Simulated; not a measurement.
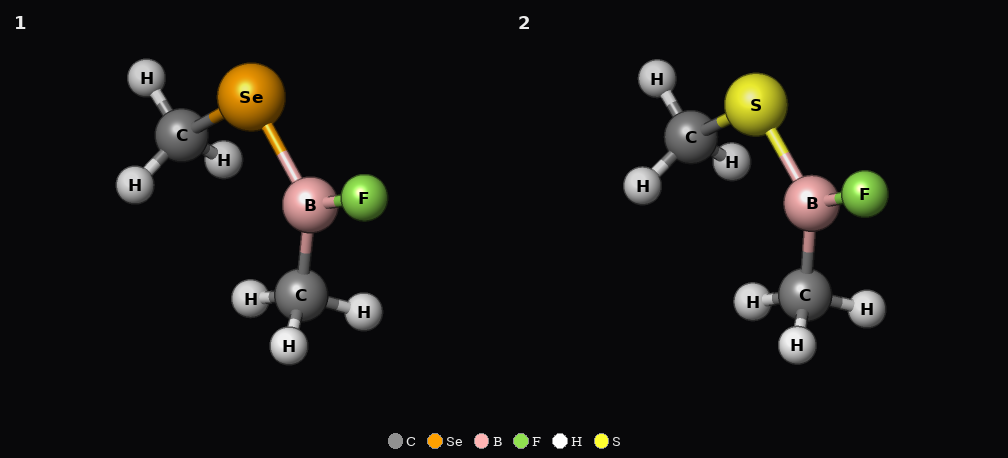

2 molecules with one skeleton, seen from the same side and at one scale. Each species is neutral and a spin singlet. Computed geometries: PBE0-D4/def2-TZVP optimisations, one conformation each. Properties computed with an electronic-structure code.

One atom differs, called X below: Se in panel 1, S in panel 2. Their formulas are C2H6BFSe (`C[Se]B(C)F`), C2H6BFS (`CSB(C)F`).

In which is the length of X–B larger (PBE0-D4/def2-TZVP)?

In panel 1 (X = Se).

In which is the HOMO energy (Kohn–Sham orbital) higher (ωB97M-V/def2-SVP)?

In panel 1 (X = Se).

Give the values. With PBE0-D4/def2-TZVP: length of X–B (Å), length of X–C (Å), angle C–X–B (°). With ωB97M-V/def2-SVP: HOMO energy (Kohn–Sham orbital) (eV), HOMO–LUMO gap (eV). With B3LYP-D4/def2-TZVPP: dipole moment (D).

| quantity | 1 (Se) | 2 (S) | 2 − 1 |
| --- | --- | --- | --- |
| length of X–B (Å) | 1.940 | 1.799 | −0.141 |
| length of X–C (Å) | 1.950 | 1.808 | −0.142 |
| angle C–X–B (°) | 101.0 | 103.9 | +2.9 |
| HOMO energy (Kohn–Sham orbital) (eV) | −9.00 | −9.48 | −0.48 |
| HOMO–LUMO gap (eV) | 11.03 | 11.72 | +0.69 |
| dipole moment (D) | 2.53 | 2.69 | +0.16 |

Wall times with 11 atoms in the input: B3LYP-D4/def2-TZVPP single point (2 runs), 3.1 to 9 s each; wB97M-V/def2-SVP single point (2 runs), 3.2 to 9.5 s each; PBE0-D4/def2-TZVP relaxation (2 runs), 18 to 46 s each. They ran on 4 threads of Intel Xeon Platinum 8488C (where recorded). This isn't a like-for-like benchmark. Some hosts were shared with other jobs. The program was a development build.
